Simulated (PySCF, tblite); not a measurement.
# C5H11NO: Lewis adducts, part 2 of 2

tblite 0.8.0 and PySCF 2.14.0. Atoms count from 0.

## 8. Geometry optimisation at PBE0-D3(BJ)/ma-def2-SVP

This step treats C5H12NO−, `CC(C)(C)NC[O-]`.

Job settings and geometry (Å):

```
{"job": {"xc": "PBE0", "basis": "ma-def2-SVP", "d3": "d3bj", "grid": 1, "kind": "geom"}, "charge": -1, "multiplicity": 1}
C     -0.276162     0.391967     1.451430
C     -0.150329     0.236434    -0.066786
C     -1.026930    -0.948651    -0.515350
C     -0.628798     1.517501    -0.771627
N      1.261133     0.047137    -0.357061
C      1.841174    -1.330410    -0.003821
O      1.431902    -1.888313     1.074432
H      0.239775     1.292514     1.778081
H     -1.319852     0.435999     1.764479
H      0.224767    -0.480319     1.875266
H     -2.075367    -0.775812    -0.268419
H     -0.667495    -1.831631     0.006854
H     -0.938958    -1.109055    -1.590932
H     -0.592067     1.400485    -1.855705
H     -1.653918     1.750328    -0.483301
H      0.013184     2.351857    -0.495403
H      1.417193     0.173193    -1.356091
H      2.964338    -1.092594    -0.040650
H      1.672181    -1.970987    -0.962503
```

What it wrote:

```text
step   0  E = -327.12321410  max force = 0.026156
step   1  E = -327.12649965  max force = 0.009485
step   2  E = -327.12670925  max force = 0.001941
step   3  E = -327.12674135  max force = 0.000692
step   4  E = -327.12674161  max force = 0.000558
step   5  E = -327.12673946  max force = 0.000204
step   6  E = -327.12673420  max force = 0.000100
step   7  E = -327.12673663  max force = 0.000053
optimisation converged
```

Wall time 2 min (1 thread of Arm Neoverse V1, shared host); peak memory 0.8 GiB.

Along the way:

| step | energy from step 0 (eV) | largest force component (eV/Å) |
| --- | --- | --- |
| 0 | 0.0000 | 1.3450 |
| 1 | -0.0894 | 0.4877 |
| 2 | -0.0951 | 0.0998 |
| 3 | -0.0960 | 0.0356 |
| 4 | -0.0960 | 0.0287 |
| 5 | -0.0959 | 0.0105 |
| 6 | -0.0958 | 0.0051 |
| 7 | -0.0959 | 0.0027 |

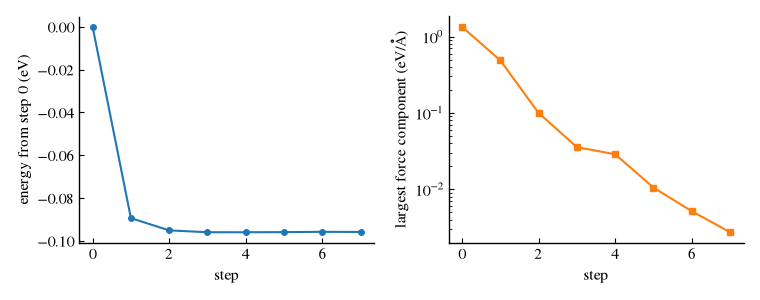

Energy and largest force along the relaxation.

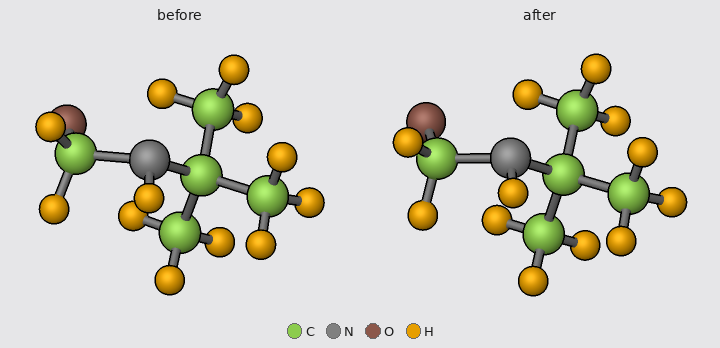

The geometry before (left) and after (right).

Distances of close pairs at the start and the end, largest changes first:

| bond | before (Å) | after (Å) | change (Å) |
| --- | --- | --- | --- |
| C5–O6 | 1.281 | 1.307 | +0.026 |
| N4–C5 | 1.536 | 1.517 | -0.018 |
| C0–H8 | 1.091 | 1.106 | +0.015 |
| C5–H18 | 1.165 | 1.150 | -0.015 |
| C2–H11 | 1.087 | 1.101 | +0.014 |
| C0–H7 | 1.088 | 1.102 | +0.014 |
| C3–H13 | 1.091 | 1.105 | +0.014 |
| C3–H15 | 1.088 | 1.102 | +0.014 |

The end geometry stands in the next job.

| at the end point | value |
| --- | --- |
| point group (found at 0.08 Å tolerance) | C1 |
| rotational constants (GHz, main isotopes) | 3.997, 1.892, 1.809 |

## 9. Single point (C₅H₁₂NO−): wB97X-D3(BJ)/ma-def2-SVP

Geometry: PBE0-D3(BJ)/ma-def2-SVP.

Job settings and geometry (Å):

```
{"job": {"kind": "sp", "xc": "wB97X", "basis": "ma-def2-SVP", "d3": "d3bj", "grid": 2}, "charge": -1, "multiplicity": 1}
C     -0.328357     0.383538     1.476768
C     -0.130808     0.232956    -0.035868
C     -1.016987    -0.918715    -0.542823
C     -0.546809     1.529838    -0.733484
N      1.291823     0.022244    -0.297296
C      1.817550    -1.382187    -0.065080
O      1.534128    -1.897572     1.102544
H      0.227649     1.263925     1.838249
H     -1.397954     0.503371     1.731322
H      0.096953    -0.513876     1.954523
H     -2.083758    -0.719524    -0.337062
H     -0.720094    -1.849189    -0.034158
H     -0.895893    -1.059528    -1.630921
H     -0.461316     1.436831    -1.831246
H     -1.592944     1.789527    -0.496088
H      0.102524     2.359135    -0.408683
H      1.480114     0.249739    -1.275974
H      2.924935    -1.249295    -0.298267
H      1.436233    -2.007296    -0.952080
```

What it wrote:

```text
coarse grid: 15024 points
cycle   1  E = -327.4024762982  dE =  8.182e-01  |g| = 9.352e-01  |ddm| = 5.463e+00
cycle   2  E = -326.9786406331  dE =  4.238e-01  |g| = 1.661e+00  |ddm| = 4.472e+02
cycle   3  E = -327.5978253310  dE = -6.192e-01  |g| = 1.565e-01  |ddm| = 4.407e+02
cycle   4  E = -327.6036211324  dE = -5.796e-03  |g| = 7.238e-02  |ddm| = 3.347e+00
cycle   5  E = -327.6049378859  dE = -1.317e-03  |g| = 1.413e-02  |ddm| = 1.981e+00
cycle   6  E = -327.6050182659  dE = -8.038e-05  |g| = 6.971e-03  |ddm| = 7.570e-01
cycle   7  E = -327.6050380167  dE = -1.975e-05  |g| = 1.343e-03  |ddm| = 3.000e-01
cycle   8  E = -327.6050404384  dE = -2.422e-06  |g| = 4.615e-04  |ddm| = 1.312e-01
final grid: 142704 points
cycle   9  E = -327.6499917910  dE = -3.242e-05  |g| = 4.952e-03  |ddm| = 1.143e-01
cycle  10  E = -327.6499910017  dE =  7.893e-07  |g| = 5.758e-03  |ddm| = 3.071e-02
cycle  11  E = -327.6499970996  dE = -6.098e-06  |g| = 4.756e-04  |ddm| = 1.511e-02
cycle  12  E = -327.6499971576  dE = -5.795e-08  |g| = 2.365e-04  |ddm| = 4.218e-03
cycle  13  E = -327.6499971754  dE = -1.781e-08  |g| = 3.774e-05  |ddm| = 2.916e-03
cycle  14  E = -327.6499971763  dE = -9.483e-10  |g| = 2.028e-05  |ddm| = 9.046e-04
converged SCF energy = -327.6499971763
```

It took 14 s on 1 thread of Arm Neoverse V1, shared host; peak memory 0.95 GiB.

## 10. Single point (C₅H₁₂NO−): wB97X-D3(BJ)/ma-def2-SVP in dichloromethane

Geometry: PBE0-D3(BJ)/ma-def2-SVP.

Settings changed since step 9:

```diff
@@ -1,2 +1,2 @@
-{"job": {"kind": "sp", "xc": "wB97X", "basis": "ma-def2-SVP", "d3": "d3bj", "grid": 2}, "charge": -1, "multiplicity": 1}
+{"job": {"kind": "sp", "xc": "wB97X", "basis": "ma-def2-SVP", "d3": "d3bj", "grid": 2, "solvent": "dichloromethane"}, "charge": -1, "multiplicity": 1}
 C     -0.328357     0.383538     1.476768
```

What it wrote:

```text
final grid: 142704 points
cycle   1  E = -327.7412159881  dE = -4.625e-03  |g| = 4.606e-02  |ddm| = 1.463e+00
cycle   2  E = -327.7415987730  dE = -3.828e-04  |g| = 4.412e-02  |ddm| = 2.809e-01
cycle   3  E = -327.7419918091  dE = -3.930e-04  |g| = 7.528e-03  |ddm| = 9.162e-02
cycle   4  E = -327.7420262008  dE = -3.439e-05  |g| = 4.130e-03  |ddm| = 5.901e-02
cycle   5  E = -327.7420332162  dE = -7.015e-06  |g| = 1.010e-03  |ddm| = 2.446e-02
cycle   6  E = -327.7420337869  dE = -5.707e-07  |g| = 3.727e-04  |ddm| = 5.801e-03
cycle   7  E = -327.7420338806  dE = -9.370e-08  |g| = 1.565e-04  |ddm| = 2.816e-03
cycle   8  E = -327.7420338996  dE = -1.898e-08  |g| = 3.110e-05  |ddm| = 1.448e-03
cycle   9  E = -327.7420339008  dE = -1.239e-09  |g| = 1.103e-05  |ddm| = 5.585e-04
converged SCF energy = -327.7420339008
```

It took 15 s on 1 thread of Arm Neoverse V1, shared host; peak memory 1.1 GiB.

## 11. Single point (C5H11NO): wB97X-D3(BJ)/ma-def2-SVP in dichloromethane

Geometry: PBE0-D3(BJ)/ma-def2-SVP.

Job settings and geometry (Å):

```
{"job": {"kind": "sp", "xc": "wB97X", "basis": "ma-def2-SVP", "d3": "d3bj", "grid": 2, "solvent": "dichloromethane"}, "charge": 0, "multiplicity": 1}
C     -0.308776     0.406129     1.462510
C     -0.202503     0.174294    -0.047092
C     -1.102250    -0.988129    -0.475207
C     -0.595061     1.443939    -0.798739
N      1.191960    -0.114904    -0.411157
C      1.933968    -1.147708     0.047293
O      1.568425    -1.999679     0.830347
H      0.338167     1.240772     1.773222
H     -1.346193     0.653502     1.733906
H     -0.007697    -0.494136     2.014873
H     -2.149793    -0.769430    -0.218440
H     -0.804750    -1.915447     0.032939
H     -1.039315    -1.147635    -1.562588
H     -0.517779     1.301532    -1.888717
H     -1.635403     1.713626    -0.568868
H      0.044729     2.292267    -0.506917
H      1.646655     0.511491    -1.063411
H      2.964440    -1.141667    -0.383446
```

What it wrote:

```text
final grid: 137336 points
cycle   1  E = -327.0820540770  dE = -1.484e-03  |g| = 3.840e-02  |ddm| = 4.492e-01
cycle   2  E = -327.0820582550  dE = -4.178e-06  |g| = 4.387e-02  |ddm| = 1.111e-01
cycle   3  E = -327.0824186164  dE = -3.604e-04  |g| = 4.982e-03  |ddm| = 4.579e-02
cycle   4  E = -327.0824318856  dE = -1.327e-05  |g| = 1.751e-03  |ddm| = 2.159e-02
cycle   5  E = -327.0824335463  dE = -1.661e-06  |g| = 5.773e-04  |ddm| = 6.051e-03
cycle   6  E = -327.0824336911  dE = -1.448e-07  |g| = 1.784e-04  |ddm| = 1.634e-03
cycle   7  E = -327.0824337116  dE = -2.057e-08  |g| = 9.074e-05  |ddm| = 1.128e-03
cycle   8  E = -327.0824337147  dE = -3.021e-09  |g| = 1.723e-05  |ddm| = 3.468e-04
converged SCF energy = -327.0824337147
```

Wall time 13 s (1 thread of Arm Neoverse V1, shared host); peak memory 1.1 GiB.

## 12. Lewis adducts: wB97X-D3(BJ)/ma-def2-SVP

This step combines the energies above: geometries from PBE0-D3(BJ)/ma-def2-SVP, zero-point and thermal terms from GFN2-xTB.

Settings changed since step 11:

```diff
@@ -1,2 +1,2 @@
-{"job": {"kind": "sp", "xc": "wB97X", "basis": "ma-def2-SVP", "d3": "d3bj", "grid": 2, "solvent": "dichloromethane"}, "charge": 0, "multiplicity": 1}
+{"job": {"kind": "la", "atoms": [5], "partners": ["H-", "F-"], "geom": {"xc": "PBE0", "basis": "ma-def2-SVP", "d3": "d3bj", "grid": 1}, "level": {"xc": "wB97X", "basis": "ma-def2-SVP", "d3": "d3bj", "solvents": ["dichloromethane"]}}, "charge": 0, "multiplicity": 1}
 C     -0.308776     0.406129     1.462510
```

Output (the driver's rows laid out field by field):

```text
Lewis adducts, wB97X-D3(BJ)/ma-def2-SVP // PBE0-D3(BJ)/ma-def2-SVP

row 1
  formula                 C5H12NO
  charge                  -1
  multiplicity            1
  smiles                  CC(C)(C)NC[O-]
  kept                    yes
  pieces                  1
  point_group             C1
  partner                 H-
  start_atom              5
  bound_to                5 C 1.15
  nearest                 5 C 1.15
  parent_bonds_kept       yes
  electronic              100.7
  enthalpy                88.68
  free_energy             55.91
  solution                dichloromethane 9.88
  partner_charge          -0.03
```

It took 3.9 min on 1 thread of Arm Neoverse V1, shared host.

Some single points behind these values are not shown above.

Energy given off on binding (kJ/mol, gas phase, 298 K for the thermal columns):

| partner | nearest atom | electronic | enthalpy | free energy |
| --- | --- | --- | --- | --- |
| H- | C5, 1.15 Å | 100.7 | 88.7 | 55.9 |

Enthalpies in a continuum (kJ/mol, same sign): dichloromethane: H- 9.9.

## 13. Single point (C5H11NO): TPSS-D3(BJ)/ma-def2-SVP

Geometry: PBE0-D3(BJ)/ma-def2-SVP.

Settings changed since step 12:

```diff
@@ -1,2 +1,2 @@
-{"job": {"kind": "la", "atoms": [5], "partners": ["H-", "F-"], "geom": {"xc": "PBE0", "basis": "ma-def2-SVP", "d3": "d3bj", "grid": 1}, "level": {"xc": "wB97X", "basis": "ma-def2-SVP", "d3": "d3bj", "solvents": ["dichloromethane"]}}, "charge": 0, "multiplicity": 1}
+{"job": {"kind": "sp", "xc": "TPSS", "basis": "ma-def2-SVP", "d3": "d3bj", "grid": 1}, "charge": 0, "multiplicity": 1}
 C     -0.308776     0.406129     1.462510
```

What it wrote:

```text
final grid: 63392 points
cycle   1  E = -326.8019111970  dE =  5.579e-01  |g| = 9.292e-01  |ddm| = 6.572e+00
cycle   2  E = -324.5239476254  dE =  2.278e+00  |g| = 2.948e+00  |ddm| = 9.221e+01
cycle   3  E = -326.9266822546  dE = -2.403e+00  |g| = 5.095e-01  |ddm| = 9.226e+01
cycle   4  E = -326.9821783491  dE = -5.550e-02  |g| = 2.426e-01  |ddm| = 1.071e+00
cycle   5  E = -326.9936160744  dE = -1.144e-02  |g| = 1.044e-01  |ddm| = 4.574e-01
cycle   6  E = -326.9959748859  dE = -2.359e-03  |g| = 1.899e-02  |ddm| = 1.738e-01
cycle   7  E = -326.9960666296  dE = -9.174e-05  |g| = 4.197e-03  |ddm| = 3.755e-02
cycle   8  E = -326.9960699733  dE = -3.344e-06  |g| = 1.606e-03  |ddm| = 9.774e-03
cycle   9  E = -326.9960705833  dE = -6.100e-07  |g| = 3.303e-04  |ddm| = 2.757e-03
cycle  10  E = -326.9960706074  dE = -2.411e-08  |g| = 1.087e-04  |ddm| = 1.008e-03
cycle  11  E = -326.9960706101  dE = -2.728e-09  |g| = 3.128e-05  |ddm| = 2.837e-04
converged SCF energy = -326.9960706101
```

It took 21 s on 1 thread of Arm Neoverse V1, shared host; peak memory 0.54 GiB.

## 14. Single point (C₅H₁₂NO−): TPSS-D3(BJ)/ma-def2-SVP

Geometry: PBE0-D3(BJ)/ma-def2-SVP.

Job settings and geometry (Å):

```
{"job": {"kind": "sp", "xc": "TPSS", "basis": "ma-def2-SVP", "d3": "d3bj", "grid": 1}, "charge": -1, "multiplicity": 1}
C     -0.328357     0.383538     1.476768
C     -0.130808     0.232956    -0.035868
C     -1.016987    -0.918715    -0.542823
C     -0.546809     1.529838    -0.733484
N      1.291823     0.022244    -0.297296
C      1.817550    -1.382187    -0.065080
O      1.534128    -1.897572     1.102544
H      0.227649     1.263925     1.838249
H     -1.397954     0.503371     1.731322
H      0.096953    -0.513876     1.954523
H     -2.083758    -0.719524    -0.337062
H     -0.720094    -1.849189    -0.034158
H     -0.895893    -1.059528    -1.630921
H     -0.461316     1.436831    -1.831246
H     -1.592944     1.789527    -0.496088
H      0.102524     2.359135    -0.408683
H      1.480114     0.249739    -1.275974
H      2.924935    -1.249295    -0.298267
H      1.436233    -2.007296    -0.952080
```

What it wrote:

```text
final grid: 65864 points
cycle   1  E = -327.2675306479  dE =  4.275e-01  |g| = 1.101e+00  |ddm| = 6.178e+00
cycle   2  E = -316.7932036955  dE =  1.047e+01  |g| = 3.600e+00  |ddm| = 2.526e+03
cycle   3  E = -327.3460235877  dE = -1.055e+01  |g| = 8.801e-01  |ddm| = 2.526e+03
cycle   4  E = -327.5302145876  dE = -1.842e-01  |g| = 3.644e-01  |ddm| = 2.314e+00
cycle   5  E = -327.5543332727  dE = -2.412e-02  |g| = 2.738e-01  |ddm| = 3.880e+00
cycle   6  E = -327.5683183374  dE = -1.399e-02  |g| = 9.836e-02  |ddm| = 5.257e+00
cycle   7  E = -327.5703813466  dE = -2.063e-03  |g| = 2.970e-02  |ddm| = 2.283e+00
cycle   8  E = -327.5705666379  dE = -1.853e-04  |g| = 8.137e-03  |ddm| = 2.289e-01
cycle   9  E = -327.5705803217  dE = -1.368e-05  |g| = 1.849e-03  |ddm| = 1.925e-01
cycle  10  E = -327.5705811562  dE = -8.345e-07  |g| = 1.950e-04  |ddm| = 4.298e-02
cycle  11  E = -327.5705811677  dE = -1.157e-08  |g| = 2.659e-05  |ddm| = 8.347e-03
cycle  12  E = -327.5705811678  dE = -9.118e-11  |g| = 1.940e-05  |ddm| = 1.273e-04
converged SCF energy = -327.5705811678
```

It took 25 s on 1 thread of Arm Neoverse V1, shared host; peak memory 0.56 GiB.

## 15. Single point (H−): TPSS-D3(BJ)/aug-cc-pVQZ

Geometry: atom.

Job settings and geometry (Å):

```
{"job": {"kind": "sp", "xc": "TPSS", "basis": "aug-cc-pVQZ", "d3": "d3bj", "grid": 1}, "charge": -1, "multiplicity": 1}
H      0.000000     0.000000     0.000000
```

What it wrote:

```text
final grid: 2472 points
cycle   1  E = -0.4674313728  dE = -2.180e-02  |g| = 2.664e-01  |ddm| = 6.662e-01
cycle   2  E = -0.3890061869  dE =  7.843e-02  |g| = 2.192e-01  |ddm| = 3.610e+00
cycle   3  E = -0.5280648418  dE = -1.391e-01  |g| = 1.017e-01  |ddm| = 3.025e+00
cycle   4  E = -0.5317825753  dE = -3.718e-03  |g| = 6.900e-02  |ddm| = 1.925e-01
cycle   5  E = -0.5352195384  dE = -3.437e-03  |g| = 1.279e-02  |ddm| = 1.813e-01
cycle   6  E = -0.5353501183  dE = -1.306e-04  |g| = 1.076e-03  |ddm| = 4.439e-02
cycle   7  E = -0.5353506430  dE = -5.247e-07  |g| = 6.158e-04  |ddm| = 7.366e-03
cycle   8  E = -0.5353509546  dE = -3.116e-07  |g| = 1.369e-05  |ddm| = 2.345e-03
cycle   9  E = -0.5353509548  dE = -2.103e-10  |g| = 1.493e-06  |ddm| = 7.539e-05
converged SCF energy = -0.5353509548
```

Run time: 0.1 s. Hardware: 1 thread of Arm Neoverse V1, shared host.

## 16. Lewis adducts: TPSS-D3(BJ)/ma-def2-SVP

This step combines the energies above: geometries from PBE0-D3(BJ)/ma-def2-SVP, zero-point and thermal terms from GFN2-xTB.

Job settings and geometry (Å):

```
{"job": {"kind": "la", "atoms": [5], "partners": ["H-", "F-"], "geom": {"xc": "PBE0", "basis": "ma-def2-SVP", "d3": "d3bj", "grid": 1}, "level": {"xc": "TPSS", "basis": "ma-def2-SVP", "d3": "d3bj", "grid": 1}}, "charge": 0, "multiplicity": 1}
C     -0.308776     0.406129     1.462510
C     -0.202503     0.174294    -0.047092
C     -1.102250    -0.988129    -0.475207
C     -0.595061     1.443939    -0.798739
N      1.191960    -0.114904    -0.411157
C      1.933968    -1.147708     0.047293
O      1.568425    -1.999679     0.830347
H      0.338167     1.240772     1.773222
H     -1.346193     0.653502     1.733906
H     -0.007697    -0.494136     2.014873
H     -2.149793    -0.769430    -0.218440
H     -0.804750    -1.915447     0.032939
H     -1.039315    -1.147635    -1.562588
H     -0.517779     1.301532    -1.888717
H     -1.635403     1.713626    -0.568868
H      0.044729     2.292267    -0.506917
H      1.646655     0.511491    -1.063411
H      2.964440    -1.141667    -0.383446
```

Output (the driver's rows laid out field by field):

```text
Lewis adducts, TPSS-D3(BJ)/ma-def2-SVP // PBE0-D3(BJ)/ma-def2-SVP

row 1
  formula                 C5H12NO
  charge                  -1
  multiplicity            1
  smiles                  CC(C)(C)NC[O-]
  kept                    yes
  pieces                  1
  point_group             C1
  partner                 H-
  start_atom              5
  bound_to                5 C 1.15
  nearest                 5 C 1.15
  parent_bonds_kept       yes
  electronic              102.81
  enthalpy                90.79
  free_energy             58.02
  partner_charge          -0.033
```

It took 46 s on 1 thread of Arm Neoverse V1, shared host.

Energy given off on binding (kJ/mol, gas phase, 298 K for the thermal columns):

| partner | nearest atom | electronic | enthalpy | free energy |
| --- | --- | --- | --- | --- |
| H- | C5, 1.15 Å | 102.8 | 90.8 | 58.0 |

## 17. What came out

What follows sums up all 2 parts.

| quantity | value |
| --- | --- |
| strongest single infrared mode (GFN2-xTB) | 1774 cm⁻¹, 542 km/mol |
| zero-point energy (GFN2-xTB) | 97.5 kcal/mol |
| point group | Cs |
| rotational constants (main isotopes) | 4.10, 1.93, 1.85 GHz |
| binding enthalpy (−ΔH), H- (wB97X-D3(BJ)/ma-def2-SVP) | 88.7 kJ/mol |
| binding enthalpy (−ΔH), H- (TPSS-D3(BJ)/ma-def2-SVP) | 90.8 kJ/mol |

**Reading.** No mode is imaginary among the 48: a minimum at this level. The strongest single mode, at 1774 cm⁻¹, moves mainly C5 and O6. GFN2-xTB is a fitted tight-binding method: band positions and strengths are rough. Its intensities can rank the bands wrongly. Over 3 steps the energy fell by 0.044 eV; of the close pairs, C0–H8 changed most, 1.086 to 1.100 Å (PBE0/ma-def2-SVP). The binding enthalpy (−ΔH) at H- is 88.7 kJ/mol at wB97X-D3(BJ)/ma-def2-SVP; zero-point and thermal terms move it by -12.0 kJ/mol from the electronic value.
